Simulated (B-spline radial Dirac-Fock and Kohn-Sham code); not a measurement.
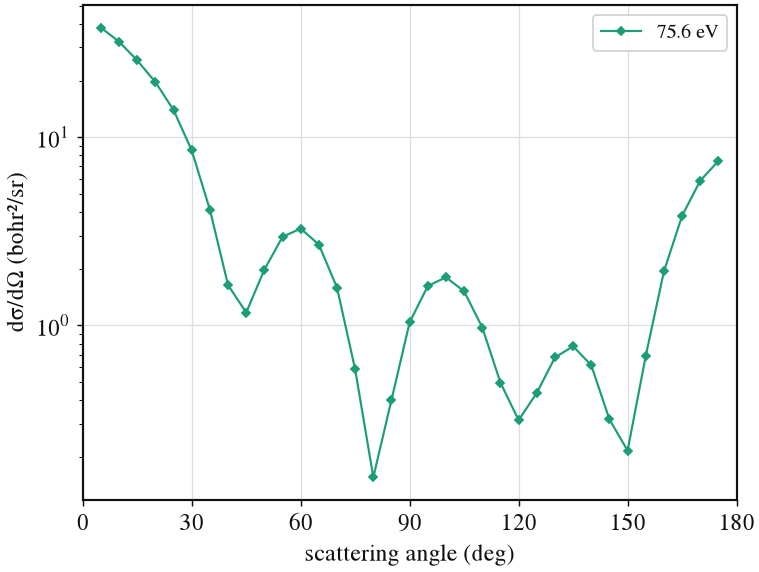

Differential cross section for elastic electron scattering against angle at 75.6 eV, computed at the marked angles. Species: neutral oganesson. Computed with a B-spline radial atomic code: Dirac partial waves in the static Dirac–Fock field with Furness–McCarthy exchange, no polarisation or absorption.

**What does this calculation give for the integrated and first transport cross sections at 75.6 eV, and for the share scattered backwards?**

34.1 and 15.8 bohr²; 21 % goes into the backward hemisphere.

**By what factor does the cross section at 75.6 eV drop from 5° to 175°?**

From 38.2 to 7.5 bohr²/sr, a factor of 5.1. The model is rough under about 200 eV.

**Where are the minima at 75.6 eV?**

Near 45° (1.2 bohr²/sr), 80° (0.16 bohr²/sr), 120° (0.31 bohr²/sr) and 150° (0.22 bohr²/sr), to the spacing of the grid. The model is rough under about 200 eV.
